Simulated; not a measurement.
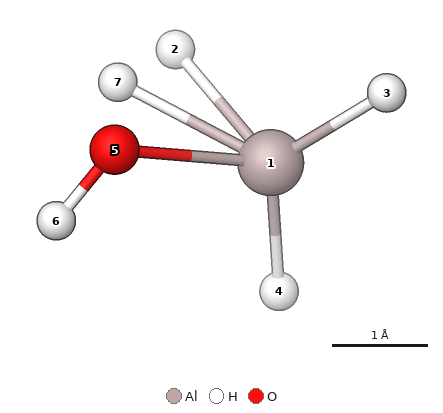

*The input geometry (ball-and-stick view, seen at a tilt; atoms are numbered from 1 in the order of the input). Sticks mark near contacts.*

Bond lengths as drawn: Al–H 1.59 to 1.82 Å, Al–O 1.91 Å and H–O 0.98 Å.

# Molecular dynamics of AlH$_{5}$O (part 1 of 5)

The run: molecular dynamics of AlH$_{5}$O. Method and program: RKS PBE/6-31G*.

It belongs to a series of runs on one base structure; here: dynamics from the highest image of the converged band. Figures and captions count atoms from 1; the log counts them from 0 in places.

What the program printed:
```
Engine: dft, aarch64-unknown-linux-gnu
Functional definition: PBE
  parameter kappa = 0.804
  parameter beta = 0.06672455060314922
  exchange = pbe_x(kappa = kappa, mu = beta*pi^2/3)
  correlation = pbe_c(beta = beta)
575 factors; their error is unknown
mean field evaluation 1: about -8712.9761 eV, gradient 5.1e1 eV
mean field evaluation 2: about -8688.6576 eV, gradient 1.2e2 eV
mean field evaluation 4: about -8717.6086 eV, gradient 2.9e0 eV
mean field evaluation 8: about -8717.6210 eV, gradient 1.9e-2 eV
mean field -8717.62098341 eV, -320.3666621246 hartree, gradient 1.9e-5 eV, S^2 0.000000; 0 other end points of the search recorded, 0 dependent functions left out
the calculation of the forces begins
reference -8717.62102652 eV, -320.3666637087 hartree; 13, 13 occupied and 31, 31 virtual orbitals, 575 factors
md step     0: t =     0.00 fs  T =   100.0 K  F+E_penalty+E_count = -8717.62098341 eV  E_kin = 0.064630 eV  conserved = -8717.55635341 eV  (22 SCF iters)
these checks for a lower state are left out or cut short: starts, cluster_reference, orbital_swaps, neighbouring_geometries, increment
575 factors; their error is unknown
mean field evaluation 16: about -8717.6396 eV, gradient 3.4e-4 eV
mean field -8717.62042435 eV, -320.3666415795 hartree, gradient 2.6e-5 eV, S^2 0.000000; 0 other end points of the search recorded, 0 dependent functions left out
the calculation of the forces begins
reference -8717.62046745 eV, -320.3666431635 hartree; 13, 13 occupied and 31, 31 virtual orbitals, 575 factors
md step     1: t =     0.50 fs  T =    99.1 K  F+E_penalty+E_count = -8717.62042435 eV  E_kin = 0.064074 eV  conserved = -8717.55635048 eV  (24 SCF iters)
[... from here on the SCF iterations and repeated set-up lines of each step are left out, up to the last step ...]
md step     2: t =     1.00 fs  T =    96.8 K  F+E_penalty+E_count = -8717.61888001 eV  E_kin = 0.062539 eV  conserved = -8717.55634094 eV  (24 SCF iters)
md step     3: t =     1.50 fs  T =    93.1 K  F+E_penalty+E_count = -8717.61650307 eV  E_kin = 0.060177 eV  conserved = -8717.55632568 eV  (24 SCF iters)
md step     4: t =     2.00 fs  T =    88.6 K  F+E_penalty+E_count = -8717.61353761 eV  E_kin = 0.057232 eV  conserved = -8717.55630602 eV  (24 SCF iters)
md step     5: t =     2.50 fs  T =    83.6 K  F+E_penalty+E_count = -8717.61029591 eV  E_kin = 0.054012 eV  conserved = -8717.55628405 eV  (24 SCF iters)
md step     6: t =     3.00 fs  T =    78.7 K  F+E_penalty+E_count = -8717.60712652 eV  E_kin = 0.050865 eV  conserved = -8717.55626201 eV  (24 SCF iters)
md step     7: t =     3.50 fs  T =    74.5 K  F+E_penalty+E_count = -8717.60437949 eV  E_kin = 0.048138 eV  conserved = -8717.55624192 eV  (24 SCF iters)
md step     8: t =     4.00 fs  T =    71.4 K  F+E_penalty+E_count = -8717.60237431 eV  E_kin = 0.046149 eV  conserved = -8717.55622539 eV  (24 SCF iters)
md step     9: t =     4.50 fs  T =    69.9 K  F+E_penalty+E_count = -8717.60137527 eV  E_kin = 0.045162 eV  conserved = -8717.55621321 eV  (24 SCF iters)
md step    10: t =     5.00 fs  T =    70.2 K  F+E_penalty+E_count = -8717.60157878 eV  E_kin = 0.045373 eV  conserved = -8717.55620535 eV  (24 SCF iters)
md step    11: t =     5.50 fs  T =    72.6 K  F+E_penalty+E_count = -8717.60311354 eV  E_kin = 0.046912 eV  conserved = -8717.55620115 eV  (24 SCF iters)
md step    12: t =     6.00 fs  T =    77.1 K  F+E_penalty+E_count = -8717.60605211 eV  E_kin = 0.049853 eV  conserved = -8717.55619929 eV  (24 SCF iters)
md step    13: t =     6.50 fs  T =    83.9 K  F+E_penalty+E_count = -8717.61043111 eV  E_kin = 0.054233 eV  conserved = -8717.55619838 eV  (24 SCF iters)
md step    14: t =     7.00 fs  T =    93.0 K  F+E_penalty+E_count = -8717.61627447 eV  E_kin = 0.060077 eV  conserved = -8717.55619708 eV  (24 SCF iters)
md step    15: t =     7.50 fs  T =   104.3 K  F+E_penalty+E_count = -8717.62361491 eV  E_kin = 0.067420 eV  conserved = -8717.55619460 eV  (24 SCF iters)
md step    16: t =     8.00 fs  T =   118.1 K  F+E_penalty+E_count = -8717.63250839 eV  E_kin = 0.076318 eV  conserved = -8717.55619086 eV  (24 SCF iters)
md step    17: t =     8.50 fs  T =   134.4 K  F+E_penalty+E_count = -8717.64303775 eV  E_kin = 0.086851 eV  conserved = -8717.55618670 eV  (24 SCF iters)
md step    18: t =     9.00 fs  T =   153.4 K  F+E_penalty+E_count = -8717.65530273 eV  E_kin = 0.099119 eV  conserved = -8717.55618418 eV  (24 SCF iters)
md step    19: t =     9.50 fs  T =   175.2 K  F+E_penalty+E_count = -8717.66939534 eV  E_kin = 0.113209 eV  conserved = -8717.55618590 eV  (24 SCF iters)
md step    20: t =    10.00 fs  T =   199.9 K  F+E_penalty+E_count = -8717.68536523 eV  E_kin = 0.129170 eV  conserved = -8717.55619486 eV  (24 SCF iters)
md step    21: t =    10.50 fs  T =   227.4 K  F+E_penalty+E_count = -8717.70318326 eV  E_kin = 0.146971 eV  conserved = -8717.55621246 eV  (24 SCF iters)
md step    22: t =    11.00 fs  T =   257.6 K  F+E_penalty+E_count = -8717.72272398 eV  E_kin = 0.166486 eV  conserved = -8717.55623748 eV  (24 SCF iters)
md step    23: t =    11.50 fs  T =   290.2 K  F+E_penalty+E_count = -8717.74379050 eV  E_kin = 0.187526 eV  conserved = -8717.55626417 eV  (24 SCF iters)
md step    24: t =    12.00 fs  T =   324.8 K  F+E_penalty+E_count = -8717.76620539 eV  E_kin = 0.209924 eV  conserved = -8717.55628147 eV  (24 SCF iters)
md step    25: t =    12.50 fs  T =   361.6 K  F+E_penalty+E_count = -8717.78996567 eV  E_kin = 0.233688 eV  conserved = -8717.55627720 eV  (24 SCF iters)
md step    26: t =    13.00 fs  T =   401.0 K  F+E_penalty+E_count = -8717.81539867 eV  E_kin = 0.259152 eV  conserved = -8717.55624677 eV  (24 SCF iters)
md step    27: t =    13.50 fs  T =   444.0 K  F+E_penalty+E_count = -8717.84319089 eV  E_kin = 0.286988 eV  conserved = -8717.55620292 eV  (24 SCF iters)
md step    28: t =    14.00 fs  T =   492.0 K  F+E_penalty+E_count = -8717.87415600 eV  E_kin = 0.317979 eV  conserved = -8717.55617710 eV  (24 SCF iters)
md step    29: t =    14.50 fs  T =   545.5 K  F+E_penalty+E_count = -8717.90874257 eV  E_kin = 0.352539 eV  conserved = -8717.55620386 eV  (24 SCF iters)
md step    30: t =    15.00 fs  T =   603.8 K  F+E_penalty+E_count = -8717.94652470 eV  E_kin = 0.390230 eV  conserved = -8717.55629451 eV  (24 SCF iters)
md step    31: t =    15.50 fs  T =   664.8 K  F+E_penalty+E_count = -8717.98605698 eV  E_kin = 0.429634 eV  conserved = -8717.55642262 eV  (24 SCF iters)
md step    32: t =    16.00 fs  T =   725.3 K  F+E_penalty+E_count = -8718.02529521 eV  E_kin = 0.468758 eV  conserved = -8717.55653691 eV  (24 SCF iters)
md step    33: t =    16.50 fs  T =   782.6 K  F+E_penalty+E_count = -8718.06238525 eV  E_kin = 0.505792 eV  conserved = -8717.55659277 eV  (23 SCF iters)
md step    34: t =    17.00 fs  T =   835.2 K  F+E_penalty+E_count = -8718.09635991 eV  E_kin = 0.539784 eV  conserved = -8717.55657548 eV  (24 SCF iters)
md step    35: t =    17.50 fs  T =   883.3 K  F+E_penalty+E_count = -8718.12738427 eV  E_kin = 0.570881 eV  conserved = -8717.55650340 eV  (24 SCF iters)
md step    36: t =    18.00 fs  T =   928.5 K  F+E_penalty+E_count = -8718.15649074 eV  E_kin = 0.600076 eV  conserved = -8717.55641497 eV  (24 SCF iters)
md step    37: t =    18.50 fs  T =   972.7 K  F+E_penalty+E_count = -8718.18498866 eV  E_kin = 0.628636 eV  conserved = -8717.55635249 eV  (24 SCF iters)
md step    38: t =    19.00 fs  T =  1017.3 K  F+E_penalty+E_count = -8718.21380468 eV  E_kin = 0.657456 eV  conserved = -8717.55634838 eV  (24 SCF iters)
md step    39: t =    19.50 fs  T =  1062.3 K  F+E_penalty+E_count = -8718.24298134 eV  E_kin = 0.686568 eV  conserved = -8717.55641357 eV  (24 SCF iters)
md step    40: t =    20.00 fs  T =  1106.3 K  F+E_penalty+E_count = -8718.27152291 eV  E_kin = 0.714995 eV  conserved = -8717.55652812 eV  (24 SCF iters)
md step    41: t =    20.50 fs  T =  1146.7 K  F+E_penalty+E_count = -8718.29773026 eV  E_kin = 0.741092 eV  conserved = -8717.55663821 eV  (23 SCF iters)
md step    42: t =    21.00 fs  T =  1181.1 K  F+E_penalty+E_count = -8718.32004060 eV  E_kin = 0.763367 eV  conserved = -8717.55667355 eV  (23 SCF iters)
md step    43: t =    21.50 fs  T =  1209.2 K  F+E_penalty+E_count = -8718.33808096 eV  E_kin = 0.781491 eV  conserved = -8717.55659027 eV  (23 SCF iters)
md step    44: t =    22.00 fs  T =  1232.9 K  F+E_penalty+E_count = -8718.35326026 eV  E_kin = 0.796836 eV  conserved = -8717.55642380 eV  (23 SCF iters)
md step    45: t =    22.50 fs  T =  1256.2 K  F+E_penalty+E_count = -8718.36816141 eV  E_kin = 0.811871 eV  conserved = -8717.55629069 eV  (23 SCF iters)
md step    46: t =    23.00 fs  T =  1281.9 K  F+E_penalty+E_count = -8718.38477540 eV  E_kin = 0.828472 eV  conserved = -8717.55630329 eV  (24 SCF iters)
md step    47: t =    23.50 fs  T =  1309.6 K  F+E_penalty+E_count = -8718.40286041 eV  E_kin = 0.846398 eV  conserved = -8717.55646235 eV  (23 SCF iters)
md step    48: t =    24.00 fs  T =  1335.8 K  F+E_penalty+E_count = -8718.41994996 eV  E_kin = 0.863298 eV  conserved = -8717.55665245 eV  (24 SCF iters)
md step    49: t =    24.50 fs  T =  1355.9 K  F+E_penalty+E_count = -8718.43307244 eV  E_kin = 0.876326 eV  conserved = -8717.55674599 eV  (24 SCF iters)
md step    50: t =    25.00 fs  T =  1367.8 K  F+E_penalty+E_count = -8718.44068559 eV  E_kin = 0.883987 eV  conserved = -8717.55669862 eV  (24 SCF iters)
md step    51: t =    25.50 fs  T =  1372.2 K  F+E_penalty+E_count = -8718.44340929 eV  E_kin = 0.886854 eV  conserved = -8717.55655550 eV  (24 SCF iters)
md step    52: t =    26.00 fs  T =  1372.4 K  F+E_penalty+E_count = -8718.44338627 eV  E_kin = 0.886986 eV  conserved = -8717.55640068 eV  (24 SCF iters)
md step    53: t =    26.50 fs  T =  1371.9 K  F+E_penalty+E_count = -8718.44299117 eV  E_kin = 0.886683 eV  conserved = -8717.55630810 eV  (24 SCF iters)
md step    54: t =    27.00 fs  T =  1373.0 K  F+E_penalty+E_count = -8718.44365771 eV  E_kin = 0.887342 eV  conserved = -8717.55631575 eV  (24 SCF iters)
md step    55: t =    27.50 fs  T =  1375.3 K  F+E_penalty+E_count = -8718.44526623 eV  E_kin = 0.888849 eV  conserved = -8717.55641678 eV  (24 SCF iters)
md step    56: t =    28.00 fs  T =  1376.6 K  F+E_penalty+E_count = -8718.44625887 eV  E_kin = 0.889700 eV  conserved = -8717.55655870 eV  (24 SCF iters)
md step    57: t =    28.50 fs  T =  1373.7 K  F+E_penalty+E_count = -8718.44448585 eV  E_kin = 0.887831 eV  conserved = -8717.55665522 eV  (24 SCF iters)
md step    58: t =    29.00 fs  T =  1364.6 K  F+E_penalty+E_count = -8718.43855428 eV  E_kin = 0.881930 eV  conserved = -8717.55662454 eV  (24 SCF iters)
md step    59: t =    29.50 fs  T =  1350.1 K  F+E_penalty+E_count = -8718.42904572 eV  E_kin = 0.872592 eV  conserved = -8717.55645329 eV  (24 SCF iters)
md step    60: t =    30.00 fs  T =  1334.4 K  F+E_penalty+E_count = -8718.41864379 eV  E_kin = 0.862406 eV  conserved = -8717.55623821 eV  (24 SCF iters)
md step    61: t =    30.50 fs  T =  1322.1 K  F+E_penalty+E_count = -8718.41062635 eV  E_kin = 0.854492 eV  conserved = -8717.55613394 eV  (24 SCF iters)
md step    62: t =    31.00 fs  T =  1315.7 K  F+E_penalty+E_count = -8718.40656682 eV  E_kin = 0.850349 eV  conserved = -8717.55621787 eV  (24 SCF iters)
md step    63: t =    31.50 fs  T =  1313.3 K  F+E_penalty+E_count = -8718.40520469 eV  E_kin = 0.848792 eV  conserved = -8717.55641274 eV  (24 SCF iters)
md step    64: t =    32.00 fs  T =  1310.6 K  F+E_penalty+E_count = -8718.40357819 eV  E_kin = 0.847015 eV  conserved = -8717.55656299 eV  (24 SCF iters)
md step    65: t =    32.50 fs  T =  1304.0 K  F+E_penalty+E_count = -8718.39933928 eV  E_kin = 0.842769 eV  conserved = -8717.55657074 eV  (24 SCF iters)
md step    66: t =    33.00 fs  T =  1293.3 K  F+E_penalty+E_count = -8718.39227865 eV  E_kin = 0.835829 eV  conserved = -8717.55644942 eV  (24 SCF iters)
md step    67: t =    33.50 fs  T =  1281.0 K  F+E_penalty+E_count = -8718.38419325 eV  E_kin = 0.827910 eV  conserved = -8717.55628286 eV  (24 SCF iters)
md step    68: t =    34.00 fs  T =  1271.0 K  F+E_penalty+E_count = -8718.37763207 eV  E_kin = 0.821471 eV  conserved = -8717.55616070 eV  (24 SCF iters)
md step    69: t =    34.50 fs  T =  1266.2 K  F+E_penalty+E_count = -8718.37448788 eV  E_kin = 0.818349 eV  conserved = -8717.55613907 eV  (23 SCF iters)
md step    70: t =    35.00 fs  T =  1267.0 K  F+E_penalty+E_count = -8718.37509154 eV  E_kin = 0.818865 eV  conserved = -8717.55622652 eV  (24 SCF iters)
md step    71: t =    35.50 fs  T =  1271.4 K  F+E_penalty+E_count = -8718.37807307 eV  E_kin = 0.821691 eV  conserved = -8717.55638223 eV  (24 SCF iters)
md step    72: t =    36.00 fs  T =  1275.7 K  F+E_penalty+E_count = -8718.38102290 eV  E_kin = 0.824498 eV  conserved = -8717.55652443 eV  (24 SCF iters)
md step    73: t =    36.50 fs  T =  1276.9 K  F+E_penalty+E_count = -8718.38178983 eV  E_kin = 0.825230 eV  conserved = -8717.55655986 eV  (24 SCF iters)
md step    74: t =    37.00 fs  T =  1274.1 K  F+E_penalty+E_count = -8718.37990520 eV  E_kin = 0.823462 eV  conserved = -8717.55644318 eV  (24 SCF iters)
md step    75: t =    37.50 fs  T =  1270.3 K  F+E_penalty+E_count = -8718.37721022 eV  E_kin = 0.820974 eV  conserved = -8717.55623598 eV  (24 SCF iters)
md step    76: t =    38.00 fs  T =  1269.9 K  F+E_penalty+E_count = -8718.37685837 eV  E_kin = 0.820767 eV  conserved = -8717.55609124 eV  (24 SCF iters)
md step    77: t =    38.50 fs  T =  1276.3 K  F+E_penalty+E_count = -8718.38101766 eV  E_kin = 0.824887 eV  conserved = -8717.55613095 eV  (24 SCF iters)
md step    78: t =    39.00 fs  T =  1288.5 K  F+E_penalty+E_count = -8718.38908238 eV  E_kin = 0.832755 eV  conserved = -8717.55632751 eV  (24 SCF iters)
md step    79: t =    39.50 fs  T =  1302.1 K  F+E_penalty+E_count = -8718.39807606 eV  E_kin = 0.841544 eV  conserved = -8717.55653177 eV  (24 SCF iters)
md step    80: t =    40.00 fs  T =  1312.5 K  F+E_penalty+E_count = -8718.40485161 eV  E_kin = 0.848240 eV  conserved = -8717.55661205 eV  (24 SCF iters)
md step    81: t =    40.50 fs  T =  1317.6 K  F+E_penalty+E_count = -8718.40809721 eV  E_kin = 0.851551 eV  conserved = -8717.55654577 eV  (23 SCF iters)
md step    82: t =    41.00 fs  T =  1318.8 K  F+E_penalty+E_count = -8718.40875230 eV  E_kin = 0.852351 eV  conserved = -8717.55640162 eV  (24 SCF iters)
md step    83: t =    41.50 fs  T =  1319.4 K  F+E_penalty+E_count = -8718.40900529 eV  E_kin = 0.852732 eV  conserved = -8717.55627347 eV  (24 SCF iters)
md step    84: t =    42.00 fs  T =  1322.3 K  F+E_penalty+E_count = -8718.41083696 eV  E_kin = 0.854607 eV  conserved = -8717.55623032 eV  (24 SCF iters)
md step    85: t =    42.50 fs  T =  1328.5 K  F+E_penalty+E_count = -8718.41491353 eV  E_kin = 0.858618 eV  conserved = -8717.55629583 eV  (24 SCF iters)
md step    86: t =    43.00 fs  T =  1336.5 K  F+E_penalty+E_count = -8718.42020187 eV  E_kin = 0.863758 eV  conserved = -8717.55644362 eV  (24 SCF iters)
md step    87: t =    43.50 fs  T =  1342.7 K  F+E_penalty+E_count = -8718.42439770 eV  E_kin = 0.867795 eV  conserved = -8717.55660222 eV  (24 SCF iters)
md step    88: t =    44.00 fs  T =  1343.6 K  F+E_penalty+E_count = -8718.42507172 eV  E_kin = 0.868395 eV  conserved = -8717.55667626 eV  (24 SCF iters)
md step    89: t =    44.50 fs  T =  1337.7 K  F+E_penalty+E_count = -8718.42114780 eV  E_kin = 0.864550 eV  conserved = -8717.55659798 eV  (24 SCF iters)
md step    90: t =    45.00 fs  T =  1326.8 K  F+E_penalty+E_count = -8718.41388911 eV  E_kin = 0.857496 eV  conserved = -8717.55639355 eV  (24 SCF iters)
md step    91: t =    45.50 fs  T =  1315.5 K  F+E_penalty+E_count = -8718.40642808 eV  E_kin = 0.850230 eV  conserved = -8717.55619806 eV  (24 SCF iters)
md step    92: t =    46.00 fs  T =  1308.3 K  F+E_penalty+E_count = -8718.40171323 eV  E_kin = 0.845554 eV  conserved = -8717.55615951 eV  (24 SCF iters)
md step    93: t =    46.50 fs  T =  1305.9 K  F+E_penalty+E_count = -8718.40032773 eV  E_kin = 0.844027 eV  conserved = -8717.55630041 eV  (24 SCF iters)
md step    94: t =    47.00 fs  T =  1305.4 K  F+E_penalty+E_count = -8718.40016002 eV  E_kin = 0.843664 eV  conserved = -8717.55649592 eV  (24 SCF iters)
md step    95: t =    47.50 fs  T =  1302.2 K  F+E_penalty+E_count = -8718.39823447 eV  E_kin = 0.841639 eV  conserved = -8717.55659597 eV  (24 SCF iters)
md step    96: t =    48.00 fs  T =  1294.2 K  F+E_penalty+E_count = -8718.39296537 eV  E_kin = 0.836420 eV  conserved = -8717.55654518 eV  (24 SCF iters)
md step    97: t =    48.50 fs  T =  1282.2 K  F+E_penalty+E_count = -8718.38505941 eV  E_kin = 0.828666 eV  conserved = -8717.55639390 eV  (24 SCF iters)
md step    98: t =    49.00 fs  T =  1269.6 K  F+E_penalty+E_count = -8718.37680984 eV  E_kin = 0.820573 eV  conserved = -8717.55623694 eV  (24 SCF iters)
md step    99: t =    49.50 fs  T =  1260.2 K  F+E_penalty+E_count = -8718.37064468 eV  E_kin = 0.814490 eV  conserved = -8717.55615472 eV  (20 SCF iters)
md step   100: t =    50.00 fs  T =  1255.9 K  F+E_penalty+E_count = -8718.36784731 eV  E_kin = 0.811662 eV  conserved = -8717.55618489 eV  (20 SCF iters)
md step   101: t =    50.50 fs  T =  1255.8 K  F+E_penalty+E_count = -8718.36794338 eV  E_kin = 0.811628 eV  conserved = -8717.55631491 eV  (24 SCF iters)
md step   102: t =    51.00 fs  T =  1257.0 K  F+E_penalty+E_count = -8718.36890529 eV  E_kin = 0.812421 eV  conserved = -8717.55648398 eV  (24 SCF iters)
md step   103: t =    51.50 fs  T =  1255.7 K  F+E_penalty+E_count = -8718.36813269 eV  E_kin = 0.811534 eV  conserved = -8717.55659820 eV  (24 SCF iters)
md step   104: t =    52.00 fs  T =  1249.2 K  F+E_penalty+E_count = -8718.36392393 eV  E_kin = 0.807351 eV  conserved = -8717.55657332 eV  (24 SCF iters)
md step   105: t =    52.50 fs  T =  1238.3 K  F+E_penalty+E_count = -8718.35673491 eV  E_kin = 0.800333 eV  conserved = -8717.55640169 eV  (24 SCF iters)
md step   106: t =    53.00 fs  T =  1227.0 K  F+E_penalty+E_count = -8718.34922140 eV  E_kin = 0.793030 eV  conserved = -8717.55619110 eV  (24 SCF iters)
md step   107: t =    53.50 fs  T =  1220.0 K  F+E_penalty+E_count = -8718.34457272 eV  E_kin = 0.788472 eV  conserved = -8717.55610107 eV  (19 SCF iters)
md step   108: t =    54.00 fs  T =  1219.2 K  F+E_penalty+E_count = -8718.34414815 eV  E_kin = 0.787948 eV  conserved = -8717.55619995 eV  (19 SCF iters)
md step   109: t =    54.50 fs  T =  1222.5 K  F+E_penalty+E_count = -8718.34647722 eV  E_kin = 0.790080 eV  conserved = -8717.55639709 eV  (24 SCF iters)
md step   110: t =    55.00 fs  T =  1225.5 K  F+E_penalty+E_count = -8718.34858336 eV  E_kin = 0.792049 eV  conserved = -8717.55653433 eV  (24 SCF iters)
md step   111: t =    55.50 fs  T =  1225.1 K  F+E_penalty+E_count = -8718.34833547 eV  E_kin = 0.791811 eV  conserved = -8717.55652414 eV  (24 SCF iters)
md step   112: t =    56.00 fs  T =  1221.5 K  F+E_penalty+E_count = -8718.34582006 eV  E_kin = 0.789427 eV  conserved = -8717.55639293 eV  (24 SCF iters)
md step   113: t =    56.50 fs  T =  1217.4 K  F+E_penalty+E_count = -8718.34300976 eV  E_kin = 0.786778 eV  conserved = -8717.55623139 eV  (24 SCF iters)
md step   114: t =    57.00 fs  T =  1216.6 K  F+E_penalty+E_count = -8718.34239485 eV  E_kin = 0.786266 eV  conserved = -8717.55612897 eV  (19 SCF iters)
md step   115: t =    57.50 fs  T =  1221.5 K  F+E_penalty+E_count = -8718.34557291 eV  E_kin = 0.789436 eV  conserved = -8717.55613677 eV  (19 SCF iters)
md step   116: t =    58.00 fs  T =  1231.9 K  F+E_penalty+E_count = -8718.35242129 eV  E_kin = 0.796166 eV  conserved = -8717.55625565 eV  (20 SCF iters)
md step   117: t =    58.50 fs  T =  1245.0 K  F+E_penalty+E_count = -8718.36108183 eV  E_kin = 0.804646 eV  conserved = -8717.55643599 eV  (24 SCF iters)
md step   118: t =    59.00 fs  T =  1256.7 K  F+E_penalty+E_count = -8718.36876345 eV  E_kin = 0.812175 eV  conserved = -8717.55658870 eV  (24 SCF iters)
md step   119: t =    59.50 fs  T =  1263.4 K  F+E_penalty+E_count = -8718.37315255 eV  E_kin = 0.816533 eV  conserved = -8717.55661938 eV  (24 SCF iters)
```

The PBE/6-31G* dynamics run behind this (7 atoms in its input) needed 2.4 min of wall time on one thread of Arm Neoverse V2, with a peak memory of 0.087 GiB. Command: `dft run input.yaml --threads 1 --pin off --max-ram 2048MiB --backend cpu --events-out ev --progress --plain --runs-dir out`. The host was shared, and the program was a development build.
